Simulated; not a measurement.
# CH₄S (triplet): inputs that go wrong at distance C1–H5 along a hydrogen transfer = 1.703 Å

1 input is run for CH₄S (triplet) as typed; the log has to tell whether the result can be used and what must change.

Program: an electronic-structure code, Gaussian basis. Level of theory: the settings change from run to run. These are calculated values, not measurements.

5 further runs of the same task are left out: 1 for a mislabelled method, 2 that didn't finish, 2 set aside as unsound or not needed.

### Step 1. What is computed

The geometry derives from fragments relaxed apart (PBE0/def2-TZVP) and kept rigid, so it is no stationary point. A hydrogen atom is moved between rigid fragments.

6 atoms, charge 0, spin multiplicity 3.

Atoms are counted from 1 here; the program's logs count them from 0.

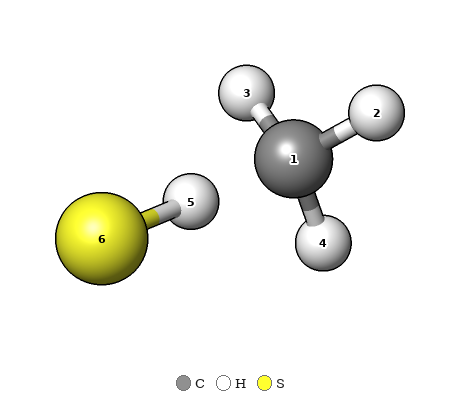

The geometry (carbon grey, hydrogen white, sulfur yellow); atoms are numbered from 1 in the order of the file.

### Step 2. Try 1

Input file in.yaml:

```yaml
crystal:
  periodic: [false, false, false]
  atoms:
    - {symbol: C, position_ang: [-2.135745, 0.000000, 0.000000]}
    - {symbol: H, position_ang: [-2.498951, 1.027301, 0.000000]}
    - {symbol: H, position_ang: [-2.498951, -0.513650, 0.889668]}
    - {symbol: H, position_ang: [-2.498951, -0.513650, -0.889669]}
    - {symbol: H, position_ang: [-0.432745, 0.000000, 0.000000]}
    - {symbol: S, position_ang: [1.049255, 0.000000, 0.000000]}
basis:
  gaussian: {orbitals: "6-31G*"}
magnetization: {spin_polarized: false, initial_magnetization: 3}
correlation: {method: sc_nevpt2, electrons: valence, active_space: {window: {electrons: 4, orbitals: 5}, states: [{multiplicity: 3, weights: [0.5, 0.5, 1]}]}}
```

Launch:

```console
$ dft run in.yaml --threads 1 --pin off --events-out ev --progress --plain --max-ram 2393MiB
```

Output:

```text
Error: a molecule whose nuclei and cores have a total charge of 26 cannot have a net charge of 0 together with 3 unpaired electrons
```

It took 0.03 s on 1 thread of Arm Neoverse V2, shared host.

**Diagnosis.** The run was refused. The number of unpaired electrons doesn't fit the electron count. To mend it, make charge and initial_magnetization agree.

### Step 3. How the runs ended

```tsv
try	level	ended	cause	time
1	NEVPT2(4,5)/6-31G*	refused	the number of unpaired electrons doesn't fit the electron count	0.03 s
```

1 refused.
